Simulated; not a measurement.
## Run report: MoSe, single-point calculation

MoSe (Fm-3m, 4 atoms in the cell), computed with DFT r2SCAN+U, scalar-relativistic, plane waves, PAW, Ueff = 4.38 eV on Mo d, spin-polarised.

The structure was built on a prototype by a generator; it need not be a known phase. It belongs to a series of runs on one base structure; here: antiferromagnetic, doubled cell, propagation vector (0, 0, 1/2). Figures and captions count atoms from 1; the log counts them from 0 in places.

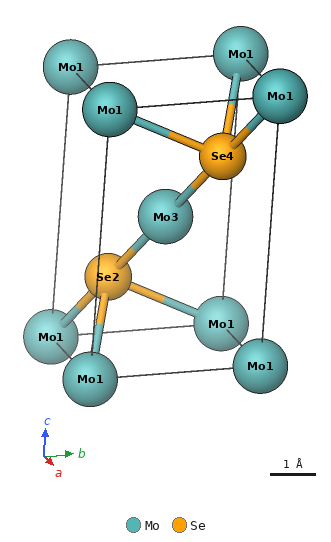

Fig. 1: The input geometry (ball-and-stick view of the reduced cell, seen slightly off an axis; atoms are numbered from 1 in the order of the input). An atom can appear more than once, as a periodic image. Near neighbours in the periodic cell (some may lie outside the picture): Mo has 6 Se at 2.86 Å; Se has 6 Mo at 2.86 Å.

## The input
```yaml
crystal:
  lattice:
    - [0.0, 2.856468916, 2.856468916]
    - [2.856468916, 0.0, 2.856468916]
    - [5.712937832, 5.712937832, 0.0]
  atoms:
    - { symbol: Mo, position: [0.0, 0.0, 0.0], spin: 2.0 }
    - { symbol: Se, position: [0.5, 0.5, 0.25] }
    - { symbol: Mo, position: [0.0, 0.0, 0.5], spin: -2.0 }
    - { symbol: Se, position: [0.5, 0.5, 0.75] }
basis:
  ecutwfc: 500
kpoints:
  mp_grid: { grid: [12, 12, 6] }
hamiltonian:
  xc: r2scan
  hubbard: { sites: [{ species: Mo, l: d, u_eff: 4.38 }] }
scf:
  occupations: { method: gaussian, width: 0.1 }
output:
  forces: true
  stress: true
  eigenvalues: true
  populations: true
magnetization:
  spin_polarized: true
```

Machine: 1 thread of Oxide Virtual Turin-like (Zen 5), 32 GiB of memory available, shared host.

Launched with:
```bash
dft run input.yaml --threads 1 --pin off --max-ram 2560MiB --backend cpu --events-out ev --progress --plain --runs-dir out
```

## What the program printed
```
Mo: projections on atomic orbitals take those of the free atom [Ar 3d10] 4s2 4p6 4d5 5s1, of charge +0.00 (hamiltonian.pseudopotentials.projection_atoms); the dataset's partial waves leave at most 6.0e-6 of an orbital's norm unspanned inside its sphere
Se: projections on atomic orbitals take those of the free atom [Ar] 3d10 4s2 4p4, of charge +0.00 (hamiltonian.pseudopotentials.projection_atoms); the dataset's partial waves leave at most 2.3e-6 of an orbital's norm unspanned inside its sphere
Engine: dft, x86_64-unknown-linux-gnu
Pseudopotentials: kind: paw
Pseudopotential: Mo, paw, valence charge 14, recommended cutoff 500 eV (meta_gga), Mo.paw
Pseudopotential: Se, paw, valence charge 16, recommended cutoff 500 eV (meta_gga), Se.paw
Functional definition: r2SCAN
  parameter k0 = 0.174
  parameter k1 = 0.065
  parameter a1 = 4.9479
  exchange = r2scan_x(k0 = k0, k1 = k1, a1 = a1)
  correlation = r2scan_c
Crystal: 4 atoms, lattice volume = 93.228 Å³
Basis set: ecut = 500 eV, 2413 PW (Γ), exchange–correlation on 120×120×240 points (64 copies of the dense FFT grid, shifted against one another)
Bands: 39, of which v1, the nominal top of the filled ones, is band 30 counted from 1 (29 counted from 0)
Symmetry: 12 space group operations
Space group: R-3m (ITA 166), of the structure as read, at distance tolerance 4.5e-5 Å
Magnetic group: BNS 166.102 (UNI 1332), of the structure as read, at distance tolerance 4.5e-5 Å
k-points: 98 of 864
Non-local potential: Mo, projectors of the file, l = 0: 3, l = 1: 2, l = 2: 2, l = 3: 1
Non-local potential: Se, projectors of the file, l = 0: 2, l = 1: 2, l = 2: 3, l = 3: 1
PAW form: soft (Blöchl's): semilocal exchange-correlation on the pseudo side does not see the compensation charge
PAW frozen core: Mo, regenerated for the run's functional (the file was generated under x = pbe(κ = 0.804, μ = 0.2195149727645171), c = pbe(β = 0.06672455060314922))
PAW frozen core: Se, regenerated for the run's functional (the file was generated under x = pbe(κ = 0.804, μ = 0.2195149727645171), c = pbe(β = 0.06672455060314922))
PAW one-centre angular grid: Mo, 590 points (default); XC on 160 Gauss nodes
PAW one-centre angular grid: Se, 590 points (default); XC on 160 Gauss nodes
Initial density: superposition of atomic densities (chi_scale 0.1, normalization cell)
Starting moments: Σ|m| = 4 μB on 2 of 4 sites
Starting magnetic order: antiferromagnet; a translation exchanges its spin sublattices: spin-degenerate at every k-point
Initial wavefunctions: pseudopotential atomic-orbital guess
Functional: x = r2scan, c = r2scan; τ floored in thin density (d = 2e-4 eV/Å³)
SCF iter   1: F=—  HF=-20881.626379 eV  |F-HF|=—  |Δ(HF+E_count)|=         —  Δρ=4.10e-2 (↑4.10e-2 ↓4.10e-2)  dr2=3.90e0  dr2_τ=1.94e-1  dr2_m=9.82e-1  M=0.000 μB ∫|m|=6.856 μB  β_m=1.00  ethr=3.10e-3  ⟨swp⟩=5.7  Hψ=13210  notcnv=0
preconditioner: auto → Kerker (q_TF=auto, 2.535 Å⁻¹)  [metal: Δε(μ)=0.007 eV  Ē_g=8.306 eV  σ=0.100 eV  W_gap=0.04  n_scr=28 (ndim 8)  ℏωp=18.8 eV  f_vac=0.000  D(μ)=3.98/eV (n_scr^D=28)]
spin=Collinear: Kerker preconditioning applied to the charge; magnetization (m = ρ↑ − ρ↓) channel mixes plain (no charge-response kernel on spin).
SCF iter   2: F=—  HF=-20884.367159 eV  |F-HF|=—  |Δ(HF+E_count)|=    2.74e0  Δρ=1.72e-2 (↑1.72e-2 ↓1.72e-2)  dr2=1.62e0  dr2_τ=1.11e-2  dr2_m=5.72e-2  M=0.000 μB ∫|m|=7.574 μB  β_m=1.00  ethr=3.10e-3  ⟨swp⟩=2.4  Hψ=8239  notcnv=0  defer=146  κ⁻¹=1.0e0(r=1)
SCF iter   3: F=—  HF=-20884.680647 eV  |F-HF|=—  |Δ(HF+E_count)|=   3.13e-1  Δρ=7.40e-3 (↑7.40e-3 ↓7.40e-3)  dr2=9.79e-2  dr2_τ=1.36e-2  dr2_m=2.21e-2  M=0.000 μB ∫|m|=7.897 μB  β_m=1.00  ethr=2.69e-3  ⟨swp⟩=2.1  Hψ=5825  notcnv=0  defer=145  κ⁻¹=1.0e-2(r=2)
SCF iter   4: F=—  HF=-20884.998437 eV  |F-HF|=—  |Δ(HF+E_count)|=   3.18e-1  Δρ=4.23e-3 (↑4.23e-3 ↓4.23e-3)  dr2=3.40e-2  dr2_τ=1.55e-3  dr2_m=3.64e-3  M=0.000 μB ∫|m|=8.036 μB  β_m=1.00  ethr=1.63e-4  ⟨swp⟩=3.0  Hψ=7837  notcnv=0  defer=145  κ⁻¹=2.8e-3(r=3)
SCF iter   5: F=—  HF=-20885.177935 eV  |F-HF|=—  |Δ(HF+E_count)|=   1.79e-1  Δρ=1.17e-3 (↑1.17e-3 ↓1.17e-3)  dr2=2.10e-3  dr2_τ=2.50e-4  dr2_m=4.93e-4  M=0.000 μB ∫|m|=8.100 μB  β_m=0.30  ethr=5.67e-5  ⟨swp⟩=2.0  Hψ=7569  notcnv=0  defer=143
Mixer restart at iter 5: flushing history
spin-set hold released at iteration 5 (site moments contracting): the magnetisation degrees of freedom join the quasi-Newton model from the next iteration; the mixer history was flushed
SCF iter   6: F=—  HF=-20885.271872 eV  |F-HF|=—  |Δ(HF+E_count)|=   9.39e-2  Δρ=1.17e-3 (↑1.17e-3 ↓1.17e-3)  dr2=1.60e-3  dr2_τ=4.12e-5  dr2_m=7.49e-4  M=0.000 μB ∫|m|=8.138 μB  β_m=0.30  ethr=3.49e-6  ⟨swp⟩=2.0  Hψ=6688  notcnv=0  defer=143  κ⁻¹=1.0e0(r=1)
SCF iter   7: F=—  HF=-20885.375639 eV  |F-HF|=—  |Δ(HF+E_count)|=   1.04e-1  Δρ=1.17e-3 (↑1.17e-3 ↓1.17e-3)  dr2=1.02e-3  dr2_τ=1.04e-5  dr2_m=1.02e-3  M=0.000 μB ∫|m|=8.240 μB  β_m=0.30  ethr=2.67e-6  ⟨swp⟩=2.1  Hψ=7183  notcnv=0  defer=142  κ⁻¹=3.0e-3(r=2)
SCF iter   8: F=—  HF=-20885.377124 eV  |F-HF|=—  |Δ(HF+E_count)|=   1.49e-3  Δρ=7.87e-4 (↑7.87e-4 ↓7.87e-4)  dr2=4.50e-4  dr2_τ=3.87e-6  dr2_m=4.61e-4  M=0.000 μB ∫|m|=8.258 μB  β_m=0.30  ethr=1.71e-6  ⟨swp⟩=2.1  Hψ=7150  notcnv=0  defer=134  κ⁻¹=1.9e-3(r=3)
SCF iter   9: F=—  HF=-20885.379045 eV  |F-HF|=—  |Δ(HF+E_count)|=   1.92e-3  Δρ=2.81e-4 (↑2.81e-4 ↓2.81e-4)  dr2=1.20e-4  dr2_τ=1.27e-6  dr2_m=4.71e-5  M=0.000 μB ∫|m|=8.287 μB  β_m=0.30  ethr=7.50e-7  ⟨swp⟩=2.0  Hψ=6675  notcnv=0  defer=134  κ⁻¹=2.8e-4(r=4)
SCF iter  10: F=—  HF=-20885.379242 eV  |F-HF|=—  |Δ(HF+E_count)|=   1.97e-4  Δρ=1.12e-4 (↑1.12e-4 ↓1.12e-4)  dr2=1.04e-5  dr2_τ=2.93e-7  dr2_m=7.70e-6  M=0.000 μB ∫|m|=8.304 μB  β_m=0.30  ethr=2.00e-7  ⟨swp⟩=2.0  Hψ=6687  notcnv=0  defer=134  κ⁻¹=1.2e-5(r=5)
SCF iter  11: F=—  HF=-20885.379258 eV  |F-HF|=—  |Δ(HF+E_count)|=   1.63e-5  Δρ=5.91e-5 (↑5.91e-5 ↓5.91e-5)  dr2=4.11e-6  dr2_τ=9.59e-8  dr2_m=1.93e-6  M=0.000 μB ∫|m|=8.306 μB  β_m=0.30  ethr=1.73e-8  ⟨swp⟩=2.0  Hψ=5218  notcnv=0  defer=134  κ⁻¹=7.6e-6(r=6)
SCF iter  12: F=—  HF=-20885.379265 eV  |F-HF|=—  |Δ(HF+E_count)|=   6.13e-6  Δρ=1.70e-5 (↑1.70e-5 ↓1.70e-5)  dr2=4.98e-7  dr2_τ=1.11e-8  dr2_m=1.05e-7  M=0.000 μB ∫|m|=8.307 μB  β_m=0.30  ethr=6.85e-9  ⟨swp⟩=2.0  Hψ=6661  notcnv=0  defer=134  κ⁻¹=3.5e-7(r=7)
SCF iter  13: F=-20885.379265 eV  HF=-20885.379265 eV  |F-HF|=1.07e-7  |Δ(HF+E_count)|=   6.70e-7  Δρ=6.65e-6 (↑6.65e-6 ↓6.65e-6)  dr2=7.40e-8  dr2_τ=1.34e-9  dr2_m=1.75e-8  M=0.000 μB ∫|m|=8.307 μB  ethr=1.67e-10  ⟨swp⟩=8.2  Hψ=16773  notcnv=0
SCF 1 converged in 13 iterations: F = -20885.379265 eV  dr2 = 7.40e-8
  greatest PAW one-centre occupation: 1.002 electrons in one spin orbital (limit 2), on the Mo atom at site 2 (counted from 0), in its partial waves of l = 1
Symmetry: 4 space group operations
k-points: 242 of 864
Initial density: read from a saved state, or passed on in memory by an earlier SCF of this step, an earlier step, the calling program or the single point that the run made first
Starting moments: Σ|m| = 4 μB on 2 of 4 sites; this step starts from the density that it was given
Initial wavefunctions: those read from a saved state, or passed on in memory by an earlier step or the calling program
the translation (0, 0, 0.5) carries every atom to within crystal.symmetry.tolerance of an atom of its element with the starting moment reversed, but both spin channels are solved: the run starts from a saved state that isn't shown to keep it, or this solve from the single point that its walk made first
iter 1 solved again at ethr=1.23e-10 eV; its pass at ethr=1.67e-6 eV (dr2=7.40e-8 eV) is discarded
SCF iter   1: F=-20885.379265 eV  HF=-20885.379265 eV  |F-HF|=1.07e-7  |Δ(HF+E_count)|=         —  Δρ=6.65e-6 (↑6.65e-6 ↓6.65e-6)  dr2=7.40e-8  dr2_τ=1.34e-9  dr2_m=1.75e-8  M=-0.000 μB ∫|m|=8.307 μB  ethr=1.23e-10  ⟨swp⟩=1.0  Hψ=81838  notcnv=0
preconditioner: auto → Kerker (q_TF=auto, 2.535 Å⁻¹)  [metal: Δε(μ)=0.002 eV  Ē_g=9.460 eV  σ=0.100 eV  W_gap=0.01  n_scr=28 (ndim 8)  ℏωp=18.8 eV  f_vac=0.001  D(μ)=4.47/eV (n_scr^D=36)]
spin=Collinear: Kerker preconditioning applied to the charge; magnetization (m = ρ↑ − ρ↓) channel mixes plain (no charge-response kernel on spin).
SCF iter   2: F=-20885.379265 eV  HF=-20885.379265 eV  |F-HF|=5.64e-10  |Δ(HF+E_count)|=   1.44e-7  Δρ=2.24e-6 (↑2.24e-6 ↓2.24e-6)  dr2=7.53e-9  dr2_τ=2.46e-10  dr2_m=2.60e-9  M=-0.000 μB ∫|m|=8.307 μB  ethr=1.23e-10  ⟨swp⟩=1.0  Hψ=68600  notcnv=0
SCF 2 converged in 2 iterations: F = -20885.379265 eV  dr2 = 7.53e-9
the translation (0, 0, 0.5) carries every atom to within crystal.symmetry.tolerance of an atom of its element with the starting moment reversed, but both spin channels are solved: the run starts from a saved state that isn't shown to keep it, or this solve from the single point that its walk made first
iter 1 solved again at ethr=1.27e-10 eV; its pass at ethr=1.67e-6 eV (dr2=7.61e-8 eV) is discarded
SCF iter   1: F=-20885.379265 eV  HF=-20885.379265 eV  |F-HF|=1.07e-7  |Δ(HF+E_count)|=         —  Δρ=6.65e-6 (↑6.65e-6 ↓6.65e-6)  dr2=7.40e-8  dr2_τ=1.34e-9  dr2_m=1.75e-8  M=0.000 μB ∫|m|=8.307 μB  ethr=1.27e-10  ⟨swp⟩=1.0  Hψ=69158  notcnv=0
spin=Collinear: Kerker preconditioning applied to the charge; magnetization (m = ρ↑ − ρ↓) channel mixes plain (no charge-response kernel on spin).
SCF iter   2: F=-20885.379265 eV  HF=-20885.379265 eV  |F-HF|=5.13e-10  |Δ(HF+E_count)|=   1.44e-7  Δρ=2.25e-6 (↑2.25e-6 ↓2.24e-6)  dr2=7.60e-9  dr2_τ=2.49e-10  dr2_m=2.61e-9  M=-0.000 μB ∫|m|=8.307 μB  ethr=1.23e-10  ⟨swp⟩=1.0  Hψ=27774  notcnv=0
SCF 3 converged in 2 iterations: F = -20885.379265 eV  dr2 = 7.60e-9
  greatest PAW one-centre occupation: 1.002 electrons in one spin orbital (limit 2), on the Mo atom at site 0 (counted from 0), in its partial waves of l = 1
WARN: an SCF from ferromagnetic starting moments (-3.48, 0.00, -3.48, 0.00 Bohr magnetons, atom by atom) was not made, by what the run has read of turns of its moments that order reads lower: the deck asks for what bars it, or types moments that do (magnetization.spin_polarized, in the input reference, names some of the keys), or the run goes by scf.lower_state_search: light, the default, which as a rule tries one only behind a close that has lost an order of both signs, or on which an open d or half-filled 4f shell of a PAW file has lost a moment that was set nearer to Hund's than to what is left; or, under a Hubbard U, one that names an f shell that the input leaves bare beside given moments, or a larger moment for a shell of low spin that is given one. standard, with a start from the atoms, tries one behind each close (in a relaxation, ahead of its steps or at their end). To set out from that order, type those moments (crystal.atoms[].spin; where shells were raised to Hund's moment, beside crystal.symmetry.detect: false) under scf.lower_state_search: light. The bands of the close that named these starting moments, or of the one ahead of a search that led to it (under cold or Methfessel-Paxton smearing those of the Gaussian ahead of it) read a cost of -1245.33 meV for the turn to them, carried on from a small turn (-1245.33 by the pairs of d shells alone)
this state was not tested for a lower state beside it, because the mixer in use, unlike msr1, does not test its closes by its own steps (another_mixer; see scf.mixing.algorithm and scf.lower_state_search)
SCF converged after 13 iterations
Magnetization: 0.0000 μB (30.0000 up, 30.0000 down)
Absolute magnetization: 8.3122 μB (∫|ρ↑−ρ↓|, with the PAW one-centre terms)
Spin contamination: 4.0958 ħ² per cell (⟨S²⟩ above its minimum at these occupations)
Per-site moments (μB) at R_I (Å): [(3.315573146650556, 1.1782934278499997), (-1.7817747437306892e-16, 1.17829342785), (-3.315573146650556, 1.17829342785), (1.499526757869783e-16, 1.1782934278499997)]
Free energy (F): -20885.379265 eV
Harris-Foulkes:  -20885.379265 eV  (|F-HF|=1.07e-7)
Internal energy: -20885.356937 eV  (E = F + TS)
E sigma→0 (E₀):  -20885.368101 eV
Entropy (-TS):   -0.022329 eV (-5.582 meV/atom)
Fermi energy:    11.474357 eV
--- Per-component energies (eV) ---
  E_band       = -1095.825568
  E_kinetic    = 1119.317428
  E_local      = -6882.926758  (includes V_loc(G=0)·N_el)
  E_nonlocal   = -892.552424
  E_hartree    = 3067.133445
  E_xc         = -550.924375
  E_vxc        = -720.292197  (∫ρ·V_xc dr)
  E_hubbard    = 3.397277  (on-site DFT+U / exact-exchange correction)
  E_vhub       = -14.453190  (the Hubbard potential's part of the band-sum identity)
  E_paw        = -10290.859538  (= ΣΔE_a)
  E_vpaw       = 115.959209  (= ΣTr[D̂ρ^β])
  E_aug_tail   = -0.000410  (compensation charges beyond the density's cutoff)
  E_vtau       = 44.857193  (kinetic-family band-sum trace: ∫τ·v_τ [+ j·A + Jᵃ·Aᵃ] dr)
  E_ewald      = -6453.969633
  E_core_change = -3.971948  (= ΣΔE_core)
  E_smearing   = -0.022329  (= −TS)
  E_closure    = -0.000000  (closes the sum)
  Σ components = -20885.379265   (vs F -20885.379265, Δ=0.00e0)
--- Forces (eV/Å), atoms counted from 1 ---
  atom   1  Mo    -0.00000000    -0.00000000    -0.00000000
  atom   2  Se     0.00000000     0.00000000    -0.00000000
  atom   3  Mo     0.00000000    -0.00000000     0.00000000
  atom   4  Se    -0.00000000    -0.00000000     0.00000000
  max |Σ_I F_I| component: 0.00e0 eV/Å
--- Stress (GPa, compression-positive) ---
       -0.879202      -0.717659       0.717659
       -0.717659      -0.879202       0.717659
        0.717659       0.717659      -0.879202
  P = ⅓ Tr σ = -0.8792 GPa (-8.792 kbar)
--- Band table (eV; the first three rows and the last of 196) ---
  k-point 0 ↑: bands = ["-52.4620", "-49.5724", "-37.3273", "-37.3272", "-37.3223", "-37.3223", "-37.3223", "-37.3223", "-37.2923", "-37.2923", "-37.2922", "-37.2922", "-26.0594", "-26.0331", "-26.0331", "-22.7411", "-22.7152", "-22.7152", "-3.0885", "-2.1843", "4.9267", "6.6048", "6.6048", "7.7598", "7.7598", "8.2268", "9.5757", "9.6058", "9.6058", "10.9688", "10.9688", "13.3214", "14.6436", "15.3083", "15.3083", "15.3784", "16.4849", "16.4849", "17.9625"]
  k-point 1 ↑: bands = ["-52.4622", "-49.5722", "-37.3274", "-37.3272", "-37.3224", "-37.3224", "-37.3222", "-37.3222", "-37.2923", "-37.2923", "-37.2922", "-37.2922", "-26.0593", "-26.0330", "-26.0330", "-22.7412", "-22.7152", "-22.7152", "-3.0369", "-2.2563", "5.0817", "6.6292", "6.6292", "7.7730", "7.7730", "8.1232", "9.2647", "9.3665", "9.3665", "11.2644", "11.2644", "13.7838", "14.5606", "15.2360", "15.2360", "15.6348", "16.2190", "16.2190", "18.3902"]
  k-point 2 ↑: bands = ["-52.4625", "-49.5718", "-37.3274", "-37.3271", "-37.3225", "-37.3225", "-37.3221", "-37.3221", "-37.2924", "-37.2924", "-37.2921", "-37.2921", "-26.0591", "-26.0330", "-26.0330", "-22.7414", "-22.7152", "-22.7152", "-2.8913", "-2.4419", "5.4687", "6.6810", "6.6810", "7.7532", "7.8080", "7.8080", "8.8453", "9.0054", "9.0054", "11.7527", "11.7527", "14.3480", "14.8151", "15.0770", "15.0770", "15.8247", "15.8247", "16.1482", "19.2956"]
  k-point 97 ↓: bands = ["-52.4603", "-49.5713", "-37.3271", "-37.3271", "-37.3224", "-37.3224", "-37.3223", "-37.3223", "-37.2921", "-37.2920", "-37.2920", "-37.2920", "-26.0537", "-26.0514", "-26.0512", "-22.7348", "-22.7346", "-22.7344", "-2.1863", "-2.1859", "5.7994", "6.0253", "6.1172", "6.9492", "7.1499", "7.5814", "8.2005", "8.8468", "9.0863", "11.3086", "11.7229", "14.4711", "15.3995", "15.7347", "15.7946", "16.0192", "17.1386", "17.1596", "18.4532"]
Occupation matrices written to [file]
--- Löwdin populations: 4 sites ---
  site symbol       q [e]    m [muB]
     0     Mo     13.3479     4.0834
     1     Se     16.5754     0.0000
     2     Mo     13.3479    -4.0834
     3     Se     16.5754     0.0000
  spilling = 0.002557 (of n_electrons = 60.000000)
```

## File populations.tsv
```
# site	symbol	l	j	q_up	q_dn
# orbitals = lowdin
# n_electrons = 60.000000
# spilling = 0.002557
# projection_atom_Mo: [Ar 3d10] 4s2 4p6 4d5 5s1
# projection_atom_Se: [Ar] 3d10 4s2 4p4
0	Mo	0_4S	-	0.995046	0.994649
0	Mo	0_5S	-	0.278977	0.231022
0	Mo	1_4P	-	2.998612	2.997492
0	Mo	2_4D	-	4.443041	0.409097
1	Se	0_4S	-	0.896254	0.896254
1	Se	1_4P	-	2.391514	2.391514
1	Se	2_3D	-	4.999915	4.999915
2	Mo	0_4S	-	0.994649	0.995046
2	Mo	0_5S	-	0.231022	0.278977
2	Mo	1_4P	-	2.997492	2.998612
2	Mo	2_4D	-	0.409097	4.443041
3	Se	0_4S	-	0.896254	0.896254
3	Se	1_4P	-	2.391514	2.391514
3	Se	2_3D	-	4.999915	4.999915
```

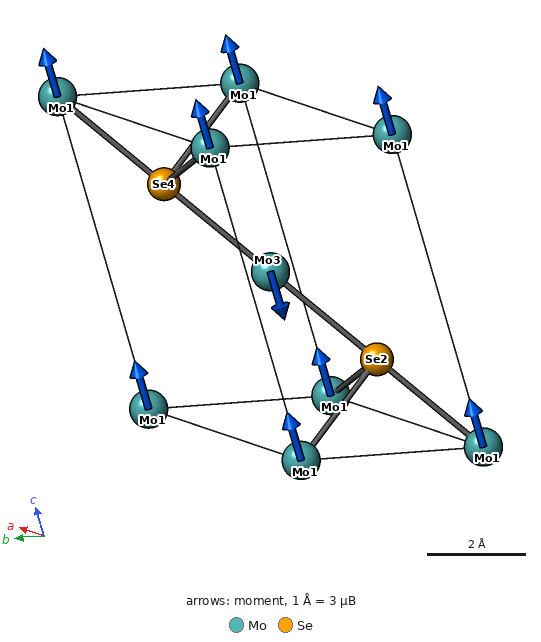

Fig. 2: Magnetic moments of the sites as blue arrows (ball-and-stick view of the reduced cell, seen at an oblique angle; atoms are numbered from 1 in the order of the input); small moments hardly show. The run is collinear, so the axis drawn is arbitrary. Site moments: Mo1 (3.32 μB); Mo3 (−3.32 μB). They are counted near the atoms and needn't add up to the moment of the cell.

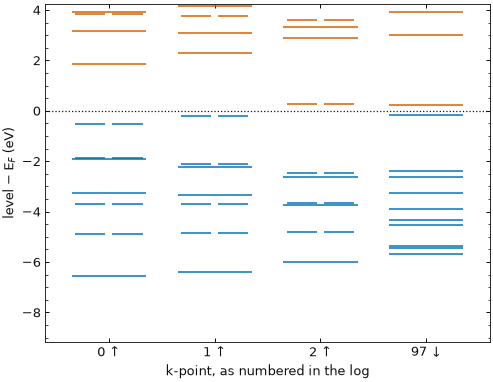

Fig. 3: Kohn–Sham levels near the Fermi level (dotted) at the few k-points that the log prints; levels within 0.02 eV of each other stand side by side. The system is metallic on the full mesh.

## Summary

```tsv
quantity	value
outcome	converged
space group (tolerance 0.01 Å)	Fm-3m (225)
electrons treated	60
free energy	−20885.3793 eV
Fermi energy	11.474 eV
gap on the k-point mesh	none (metallic)
net moment of the cell	0.00 μB
integrated absolute moment	8.31 μB
pressure	−0.88 GPa
largest force (length of the vector)	under 0.001 eV/Å
wall time	1.8 min
peak memory	2.1 GiB
```

The electronic state found may not be the lowest one. Notes on the run: the search outside the symmetry group is no proof of a minimum; another magnetic order may lie lower; the state was not tested for a lower one.
